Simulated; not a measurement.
# Offsets and T(E) for ZnSe/CdS, part 3 of 6

Is the second crystal in ZnSe/CdS a barrier for electrons, for holes, or both? The lead is ZnSe zinc blende(111) and the layer set into it CdS zinc blende(111), on a common net of side 4.2 Å (+3.5 % and +0.0 % against typed lattice constants near PBE's). Layer spacings come from each crystal relaxed along the normal on that net, and the joins take bond lengths estimated from both crystals. The first steps treat the bulk crystals alone. PBEsol has lattice constants of its own, so the true strain differs.

PBEsol DFT, plane waves, PAW files (the session's first sound run).

So far. Step 5 (The bulk crystal and its band edges, strain 0.0348 …): The searched edges give 0.741 eV, against 0.754 eV on the mesh.

### 6. Transmission through the layer, stack ZnSe 10 / CdS 2, barrier thickness 3.44 Å

This step: PBEsol DFT, plane waves, PAW files; ballistic transmission by layer matching, the first crystal as both leads.

System of this step: ZnSe (10) / CdS (2). The cell holds 12 atoms: 5 Se, 5 Zn, 1 S and 1 Cd. Its edges and angles: a = 4.200 Å, b = 4.200 Å, c = 19.028 Å, α = 90.0°, β = 90.0°, γ = 120.0°. Regions: 0: ZnSe, 10 atoms (5 Se and 5 Zn); 1: CdS, 2 atoms (1 S and 1 Cd). The structure's axis is c.

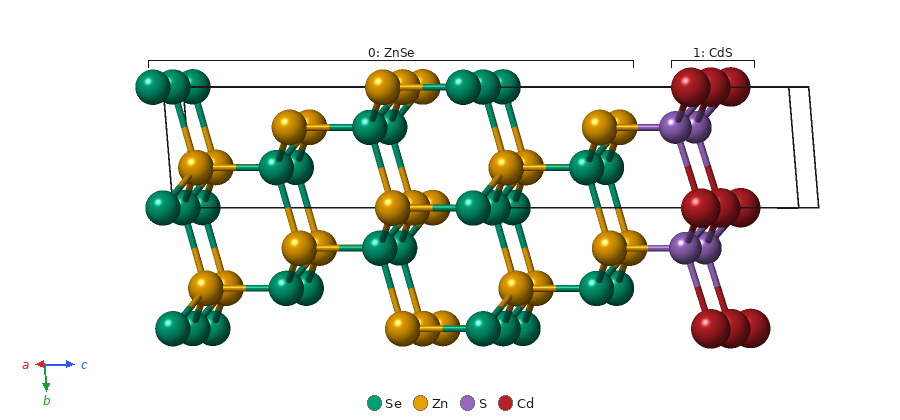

The cell of this step (selenium teal, zinc orange, sulfur purple, cadmium red). Bonds to atoms that aren't drawn are left out. 2×2×1 cells are drawn. Some periodic images of atoms are drawn too.

The layer is set into the first crystal, whose middle serves as both leads. T(E) is solved over a window about the lead's gap, at the wavevectors (0, 0) and (-0.0417, 0.0208).

input.yaml reads:

```yaml
crystal:
  lattice:
    - [4.2, 0.0, 0.0]
    - [-2.1, 3.6373066959, 0.0]
    - [0.0, 0.0, 19.0279386043]
  atoms:
    - { symbol: Se, position: [0.0, 0.0, 0.0] }
    - { symbol: Zn, position: [0.3333333333, 0.6666666667, 0.036888604] }
    - { symbol: Se, position: [0.3333333333, 0.6666666667, 0.1652809855] }
    - { symbol: Zn, position: [0.6666666667, 0.3333333333, 0.2021695895] }
    - { symbol: Se, position: [0.6666666667, 0.3333333333, 0.3305619709] }
    - { symbol: Zn, position: [0.0, 0.0, 0.3674505749] }
    - { symbol: Se, position: [0.0, 0.0, 0.4958429564] }
    - { symbol: Zn, position: [0.3333333333, 0.6666666667, 0.5327315604] }
    - { symbol: Se, position: [0.3333333333, 0.6666666667, 0.6611239418] }
    - { symbol: Zn, position: [0.6666666667, 0.3333333333, 0.6980125458] }
    - { symbol: S, position: [0.6666666667, 0.3333333333, 0.8189960242] }
    - { symbol: Cd, position: [0.0, 0.0, 0.8595714305] }
kpoints:
  mp_grid: { grid: [8, 8, 1] }
scf:
  occupations: { method: fermi_dirac, width: 0.02585 }
  max_iter: 120
hamiltonian:
  xc: pbesol
output:
  eigenvalues: true
  transmission:
    leads: [[4, 6]]
    kpoints: [[0.0, 0.0], [-0.0417, 0.0208]]
    e_range: [-1.87, 2.33]
    de: 0.05
  write_potential: true
  write_density: true
  volumetric_format: npy
```

The run is started by

```bash
$ dft run input.yaml --threads 4 --pin off --max-ram 10240MiB --backend cpu --events-out ev --progress --plain --runs-dir out
```

Numbers of over 12 decimals in the logs are rounded to 6 here.

The program printed:

```text
[...]
Crystal: 12 atoms, lattice volume = 290.684 Å³
Basis set: ecut = 420 eV, 5589 PW (Γ)
Bands: 100, of which v1, the nominal top of the filled ones, is band 83 counted from 1 (82 counted from 0)
Symmetry: 6 space group operations
[...]
k-points: 10 of 64 (time reversal used)
[...]
SCF iter   1: F=—  HF=-52602.055472 eV  |F-HF|=—  |Δ(HF+E_count)|=         —  Δρ=3.99e-3  dr2=6.39e-2  ethr=1.77e-3  ⟨swp⟩=6.6  Hψ=3673  notcnv=0  defer=4
[...]
SCF iter   9: F=-52602.038400 eV  HF=-52602.038400 eV  |F-HF|=4.43e-8  |Δ(HF+E_count)|=   3.71e-8  Δρ=3.43e-6  dr2=3.07e-8  ethr=6.02e-11  ⟨swp⟩=7.2  Hψ=3945  notcnv=0
SCF 1 converged in 9 iterations: F = -52602.038400 eV  dr2 = 3.07e-8
[...]
transmission: 12 of 48 steps passed
transmission: 20 of 48 steps passed
[...]
transmission: 48 of 48 steps passed
SCF converged after 9 iterations
Free energy (F): -52602.038400 eV
[...]
Internal energy: -52602.038400 eV  (E = F + TS)
E sigma→0 (E₀):  -52602.038400 eV
Fermi energy:    6.582027 eV
[...]
--- Band table (eV; the first three rows and the last of 10) ---
  k-point 0: bands = [... 79 lower, 5.7193, 5.9537, 5.9537, 6.1886, 6.9721, 7.9404, 8.0893, 8.1492, ... 13 higher]
  k-point 1: bands = [... 79 lower, 5.5671, 5.7268, 5.8050, 6.0907, 7.9595, 8.6326, 8.6568, 8.7827, ... 13 higher]
  k-point 2: bands = [... 79 lower, 5.3657, 5.3687, 5.5848, 5.6677, 8.8783, 8.9824, 9.2652, 9.3918, ... 13 higher]
  k-point 9: bands = [... 79 lower, 4.6425, 4.8807, 4.9806, 5.0303, 9.9744, 10.2197, 10.3802, 10.3902, ... 13 higher]
--- Transmission ---
  basis      : 127 plane waves across, 24 finite elements along
  points     : 2, as listed
  energies   : 85 from -1.870000 to 2.330000 eV about the Fermi level, 0.050000 eV apart; the leads are filled to 0.000000 eV, and channels, transmission and decay are at -0.020000 eV
  crystal 0  : Se1Zn1, at the sites [4, 6], period 3.1450 Å, over 15.72 Å; its Hamiltonian steps by up to 20.8 meV
    offset         : up to 0.0000 Å between an atom of the period and one for which it stands
    channels       : 0.000000e0 a spin
    conductance    : none, the energies end too early or step too widely for 300 K: set another output.transmission.e_range or a lower de, or, where they end at an eighth of basis.ecutwfc, a higher one
    slowest decay  : 0.0594 /Å at (0.0000, 0.0000)
  junction   : crystal 0 to crystal 0, 7.86 to 23.75 Å
    transmission   : 0.000000e0 a spin
[...]
```

Wall time 16 s (4 threads of Arm Neoverse V2, shared host); peak memory 0.97 GiB; 63 s of CPU time.

This step gave:

- free energy: -52602.0384 eV
- Fermi energy: 6.582 eV
- potential step in the lower lead: 20.8 meV
- slowest decay in the lead, at its filling level: 0.0594 Å⁻¹

One spin. The transmission, mean over the listed wavevectors by energy, zero at the Fermi level:

| energy (eV) | transmission, mean over the listed wavevectors |
| --- | --- |
| -1.520 | 1.40 |
| -1.020 | 2.19 |
| -0.920 | 2.22 |
| -0.520 | 0.911 |
| -0.020 | 0 |
| 0.480 | 0.439 |
| 0.980 | 0.995 |
| 1.480 | 1.01 |
| 1.980 | 0 |

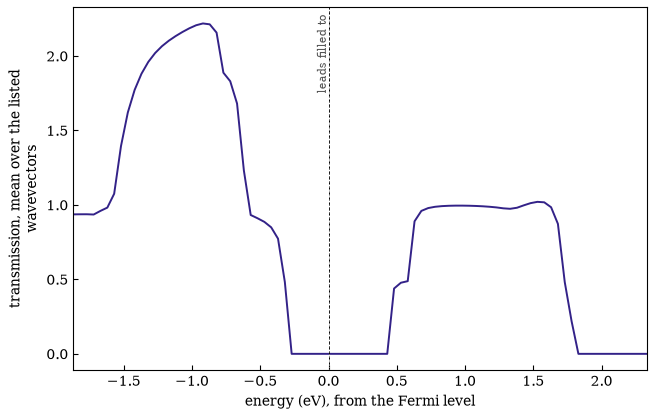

Transmission, mean over the listed wavevectors, plotted against energy.

Lower lead, k parallel (0, 0); values up to 1.5 1/Å, a degenerate pair printed once or twice; energies at which all values exceed this have no row. The Im kz of the slowest decaying states by energy, zero at the Fermi level:

| energy (eV) | decay 1 (Å⁻¹) | decay 2 (Å⁻¹) | decay 3 (Å⁻¹) | decay 4 (Å⁻¹) |
| --- | --- | --- | --- | --- |
| -1.520 | 1.06 | 1.22 | - | - |
| -1.020 | 0.961 | 1.18 | - | - |
| -0.520 | 0.160 | 0.846 | 1.14 | - |
| -0.020 | 0.0594 | 0.374 | 0.719 | 1.10 |
| 0.480 | 0.456 | 0.570 | 1.06 | 1.48 |
| 0.980 | 0.370 | 0.495 | 1.01 | 1.35 |
| 1.480 | 0.511 | 0.961 | 1.27 | - |
| 1.980 | 0.172 | 0.510 | 0.909 | 1.20 |

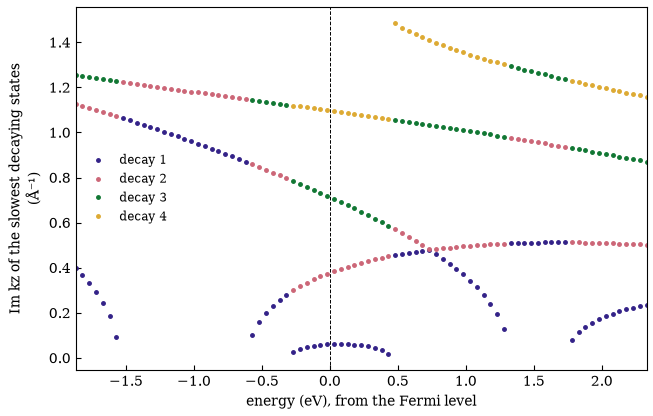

Im kz of the slowest decaying states against energy.

Lower lead, k parallel (0, 0). Table of Re kz of states that move upwards by energy, zero at the Fermi level:

| energy (eV) | channel 1 (Å⁻¹) | channel 2 (Å⁻¹) | channel 3 (Å⁻¹) |
| --- | --- | --- | --- |
| -1.7700 | -0.279 | - | - |
| -1.5200 | -0.865 | -0.865 | -0.240 |
| -1.2700 | -0.597 | -0.597 | -0.200 |
| -1.0200 | -0.422 | -0.422 | -0.160 |
| -0.7700 | -0.245 | -0.245 | -0.118 |
| -0.5200 | -0.0721 | - | - |
| -0.2700 | - | - | - |
| -0.0200 | - | - | - |
| 0.2300 | - | - | - |
| 0.4800 | 0.0277 | - | - |
| 0.7300 | 0.0933 | - | - |
| 0.9800 | 0.147 | - | - |
| 1.2300 | 0.204 | - | - |
| 1.4800 | -0.724 | 0.273 | - |
| 1.7300 | -0.468 | 0.425 | - |
| 1.9800 | - | - | - |

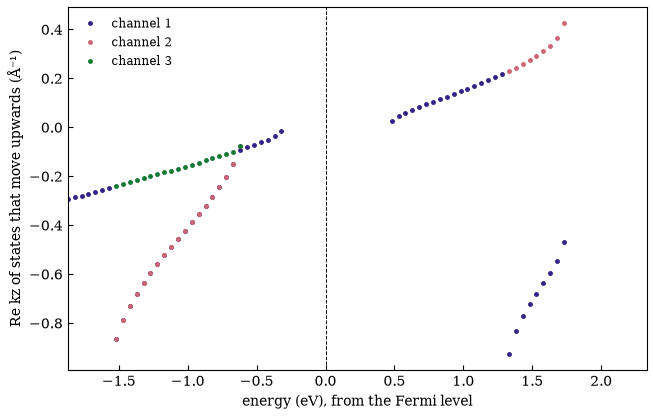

Re kz of states that move upwards, plotted against energy.

Lower lead, k parallel (-0.0417, 0.0208); values up to 1.5 1/Å, a degenerate pair printed once or twice; energies at which all values exceed this have no row. Im kz of the slowest decaying states against energy, zero at the Fermi level:

| energy (eV) | decay 1 (Å⁻¹) | decay 2 (Å⁻¹) | decay 3 (Å⁻¹) | decay 4 (Å⁻¹) |
| --- | --- | --- | --- | --- |
| -1.520 | 1.07 | 1.24 | 1.24 | - |
| -1.020 | 0.975 | 1.19 | 1.19 | - |
| -0.520 | 0.182 | 0.182 | 0.866 | 1.15 |
| -0.020 | 0.0751 | 0.372 | 0.372 | 0.743 |
| 0.480 | 0.055 | 0.451 | 0.451 | 0.600 |
| 0.980 | 0.412 | 0.490 | 0.490 | 1.01 |
| 1.480 | 0.507 | 0.507 | 0.961 | 0.961 |
| 1.980 | 0.152 | 0.152 | 0.507 | 0.507 |

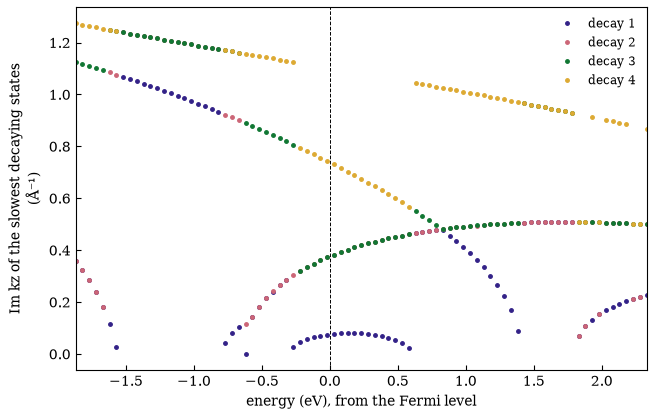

Im kz of the slowest decaying states, plotted against energy.

Lower lead, k parallel (-0.0417, 0.0208). Table of Re kz of states that move upwards by energy, zero at the Fermi level:

| energy (eV) | channel 1 (Å⁻¹) | channel 2 (Å⁻¹) | channel 3 (Å⁻¹) |
| --- | --- | --- | --- |
| -1.520 | -0.864 | -0.725 | -0.227 |
| -1.020 | -0.461 | -0.352 | -0.128 |
| -0.520 | -0.110 | - | - |
| -0.020 | - | - | - |
| 0.480 | - | - | - |
| 0.980 | 0.128 | - | - |
| 1.480 | -0.804 | 0.254 | - |
| 1.980 | - | - | - |

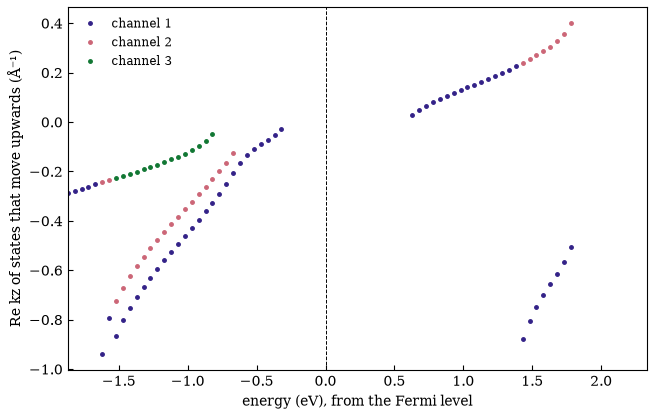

Re kz of states that move upwards, plotted against energy.

At the listed wavevectors the lead's channels close after -0.32 eV and open again at +0.48 eV (grid energies). At +0.68 eV, 0.2 eV over the upper of these grid energies, the mean transmission is 0.96, and at -0.52 eV it is 0.91. In the worse lead the potential repeats within 21 meV, which the program lets pass.

### 7. T(E) of the stack, stack ZnSe 10 / CdS 4, barrier thickness 6.75 Å

System of this step: ZnSe (10) / CdS (4). The cell holds 14 atoms: 5 Se, 5 Zn, 2 S and 2 Cd. Its edges and angles: a = 4.200 Å, b = 4.200 Å, c = 22.462 Å, α = 95.4°, β = 84.6°, γ = 120.0°. Regions: 0: ZnSe, 10 atoms (5 Se and 5 Zn); 1: CdS, 4 atoms (2 S and 2 Cd). The structure's axis is c.

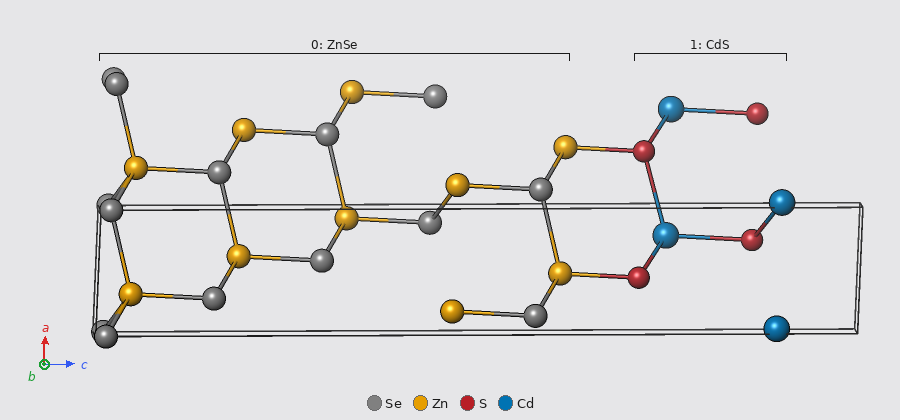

The cell of this step (selenium grey, zinc orange, sulfur red, cadmium blue). Bonds to atoms that aren't drawn are left out. 2×1×1 cells are drawn. Some periodic images of atoms are drawn too.

A thicker layer on the same net, with the same lead.

input.yaml reads:

```yaml
crystal:
  lattice:
    - [4.2, 0.0, 0.0]
    - [-2.1, 3.6373066959, 0.0]
    - [2.1, -1.2124355653, 22.3310949901]
  atoms:
    - { symbol: Se, position: [0.0, 0.0, 0.0] }
    - { symbol: Zn, position: [0.3228559535, 0.6771440465, 0.0314321395] }
    - { symbol: Se, position: [0.28638898, 0.71361102, 0.1408330601] }
    - { symbol: Zn, position: [0.6092449335, 0.3907550665, 0.1722651996] }
    - { symbol: Se, position: [0.5727779599, 0.4272220401, 0.2816661203] }
    - { symbol: Zn, position: [-0.1043660866, 0.1043660866, 0.3130982598] }
    - { symbol: Se, position: [-0.1408330601, 0.1408330601, 0.4224991804] }
    - { symbol: Zn, position: [0.1820228934, 0.8179771066, 0.4539313199] }
    - { symbol: Se, position: [0.1455559198, 0.8544440802, 0.5633322406] }
    - { symbol: Zn, position: [0.4684118733, 0.5315881267, 0.59476438] }
    - { symbol: S, position: [0.4340492324, 0.5659507676, 0.6978523029] }
    - { symbol: Cd, position: [-0.2441419676, 0.2441419676, 0.7324259027] }
    - { symbol: S, position: [-0.2819232175, 0.2819232175, 0.8457696526] }
    - { symbol: Cd, position: [0.0398855826, 0.9601144174, 0.8803432523] }
kpoints:
  mp_grid: { grid: [8, 8, 1] }
scf:
  occupations: { method: fermi_dirac, width: 0.02585 }
  max_iter: 120
hamiltonian:
  xc: pbesol
output:
  eigenvalues: true
  transmission:
    leads: [[4, 6]]
    kpoints: [[0.0, 0.0], [-0.0417, 0.0208]]
    e_range: [-1.87, 2.33]
    de: 0.05
  write_potential: true
  write_density: true
  volumetric_format: npy
  elf: true
```

The program printed:

```text
Warning: crystal.symmetry: narrowed to the stabiliser of the k-point mesh — unitary ops 6 → 2; excluded 4 operations that carry a point of the 8×8×1 mesh (shift [0, 0, 0]) off the mesh (the run samples exactly the mesh kpoints.mp_grid names, as under crystal.symmetry.detect: false, and its converged state has the mesh's symmetry, not the crystal's; ε∞, the Born charges and the force constants of a linear response (`dielectric:` by the response, `phonons.method: dfpt`) are averaged over those of the crystal's operations that the state keeps within a tolerance, where `mesh_tensors`, `unaveraged_element` or `gamma_mean_max_change_ev_ang2` stands beside them; [rest of the remark cut]
[...]
Crystal: 14 atoms, lattice volume = 341.145 Å³
Basis set: ecut = 420 eV, 6549 PW (Γ)
Bands: 116, of which v1, the nominal top of the filled ones, is band 96 counted from 1 (95 counted from 0)
Symmetry: 2 space group operations
k-points: 21 of 64 (time reversal used)
[...]
SCF iter   1: F=—  HF=-61672.274912 eV  |F-HF|=—  |Δ(HF+E_count)|=         —  Δρ=4.24e-3  dr2=9.66e-2  ethr=1.77e-3  ⟨swp⟩=6.3  Hψ=8845  notcnv=0  defer=20
[...]
SCF iter   9: F=-61672.250082 eV  HF=-61672.250082 eV  |F-HF|=5.81e-8  |Δ(HF+E_count)|=   1.84e-8  Δρ=3.73e-6  dr2=3.98e-8  ethr=5.21e-11  ⟨swp⟩=7.7  Hψ=10029  notcnv=0
SCF 1 converged in 9 iterations: F = -61672.250082 eV  dr2 = 3.98e-8
[...]
transmission: 12 of 56 steps passed
transmission: 20 of 56 steps passed
[...]
transmission: 56 of 56 steps passed
SCF converged after 9 iterations
Free energy (F): -61672.250082 eV
[...]
Internal energy: -61672.250082 eV  (E = F + TS)
E sigma→0 (E₀):  -61672.250082 eV
Fermi energy:    6.659822 eV
[...]
--- Band table (eV; the first three rows and the last of 21) ---
  k-point 0: bands = [... 92 lower, 5.8806, 6.0664, 6.0664, 6.2672, 7.0457, 8.0575, 8.0855, 8.1319, ... 16 higher]
  k-point 1: bands = [... 92 lower, 5.7499, 5.8252, 5.9470, 6.1958, 7.9800, 8.6020, 8.7179, 8.7716, ... 16 higher]
  k-point 2: bands = [... 92 lower, 5.5002, 5.5283, 5.7030, 5.8361, 8.8444, 9.0049, 9.3647, 9.5086, ... 16 higher]
  k-point 20: bands = [... 92 lower, 5.1847, 5.1890, 5.3224, 5.4148, 8.9542, 9.0295, 9.0734, 9.2332, ... 16 higher]
--- Transmission ---
  basis      : 127 plane waves across, 28 finite elements along
  points     : 2, as listed
[...]
channels       : 0.000000e0 a spin
[...]
slowest decay  : 0.0572 /Å at (0.0000, 0.0000)
  junction   : crystal 0 to crystal 0, 7.86 to 27.05 Å
    transmission   : 0.000000e0 a spin
[...]
```

Wall time 35 s (4 threads); peak memory 1.5 GiB; 2.3 min of CPU time.

Numbers from this step:

```yaml
free_energy: -61672.2501 eV
fermi_energy: 6.660 eV
potential_step_in_the_lower_lead: 37.8 meV
```

One spin. Table of transmission, mean over the listed wavevectors by energy, zero at the Fermi level:

| energy (eV) | transmission, mean over the listed wavevectors |
| --- | --- |
| -1.7700 | 0.893 |
| -1.5200 | 0.955 |
| -1.2700 | 2.73 |
| -1.2200 | 2.80 |
| -1.0200 | 1.96 |
| -0.7700 | 1.23 |
| -0.5200 | 0.769 |
| -0.2700 | 0.127 |
| -0.0200 | 0 |
| 0.2300 | 0 |
| 0.4800 | 0 |
| 0.7300 | 0.879 |
| 0.9800 | 0.986 |
| 1.1300 | 0.992 |
| 1.2300 | 0.990 |
| 1.4800 | 0.983 |
| 1.7300 | 0.989 |
| 1.9800 | 0 |
| 2.2300 | 0 |

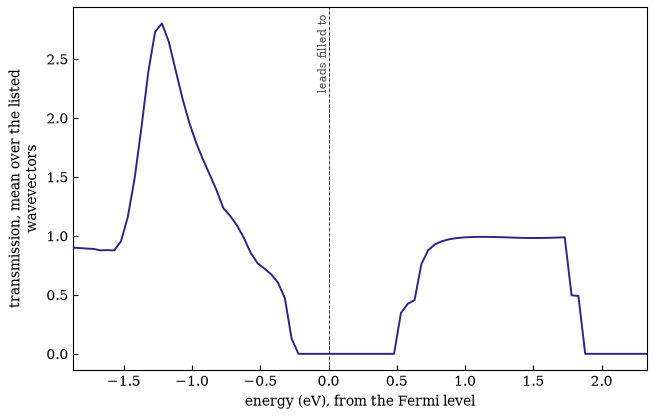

Transmission, mean over the listed wavevectors, plotted against energy.

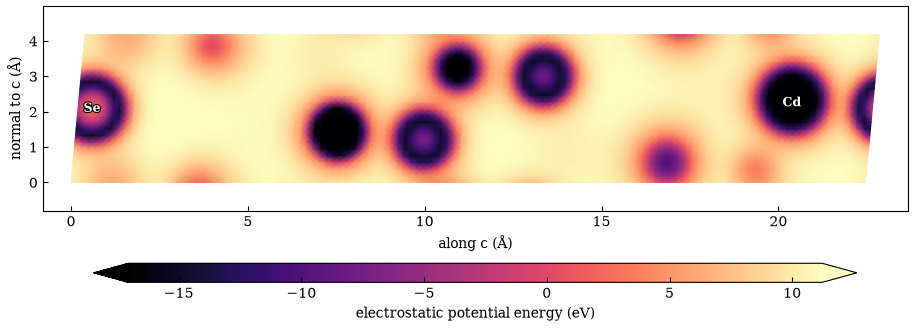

Electrostatic potential energy in the ca plane at fractional y = 0.000, with atoms of Se and Cd within 0.2 Å of it. With pseudopotentials it is smooth inside the atoms' cores, unlike the true potential. The map starts off the cell's origin, so that atoms lie inside it.

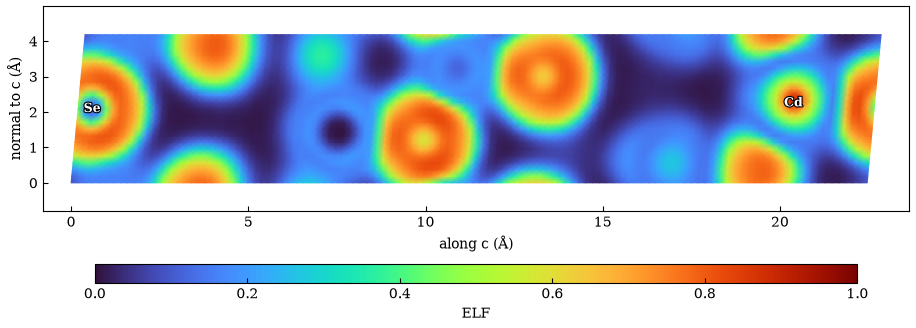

ELF in the ca plane at fractional y = 0.000, with atoms of Se and Cd within 0.2 Å of it. It is the smooth field of the valence electrons, not physical close to the nuclei. The map starts off the cell's origin, so that atoms lie inside it.

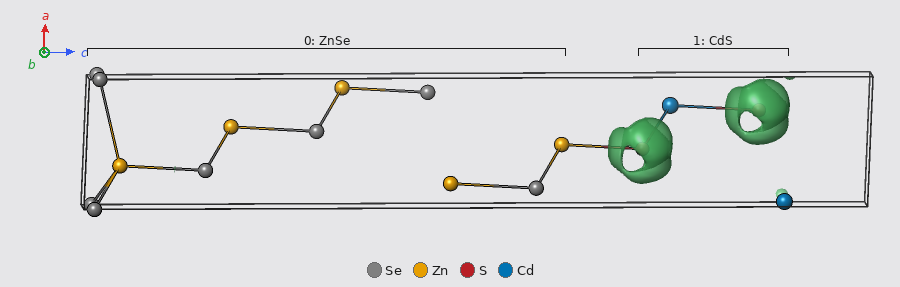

Surface of ELF = 0.83. Bonds to atoms that aren't drawn are left out.

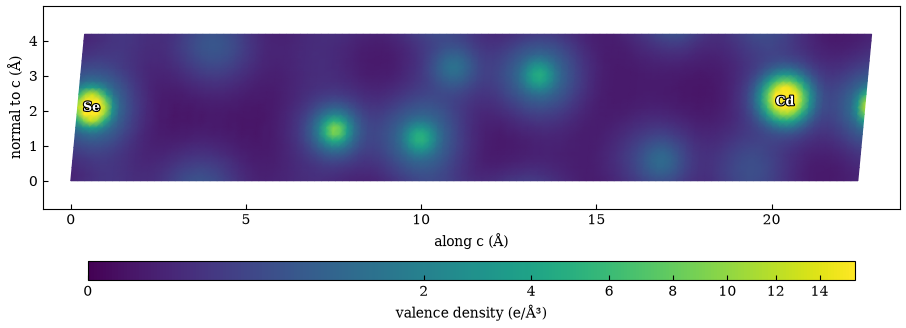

Valence density in the ca plane at fractional y = 0.000, with atoms of Se and Cd within 0.2 Å of it. It is the smooth field of the valence electrons, not physical close to the nuclei. The map starts off the cell's origin, so that atoms lie inside it. The colour scale is stretched toward low values.

At the listed wavevectors the lead's channels close after -0.27 eV and open again at +0.53 eV (grid energies). At +0.73 eV, 0.2 eV over the upper of these grid energies, the mean transmission is 0.88, and at -0.47 eV it is 0.72. In the worse lead the potential repeats within 38 meV, which the program flags as too much for a lead, so a field runs through the lead, as a polar stacking gives, or the lead is short.

(Part 3 of 6 ends here.)

[Logs are printed without paths, hosts, clocks, repeated set-up lines and the standing remarks that a program may print on its own settings, such as how far it seeks lower states.]

[Hosts, paths, dates, database ids (printed as entryN), source tags and the programs' standing remarks are cut or masked in the printed files.]
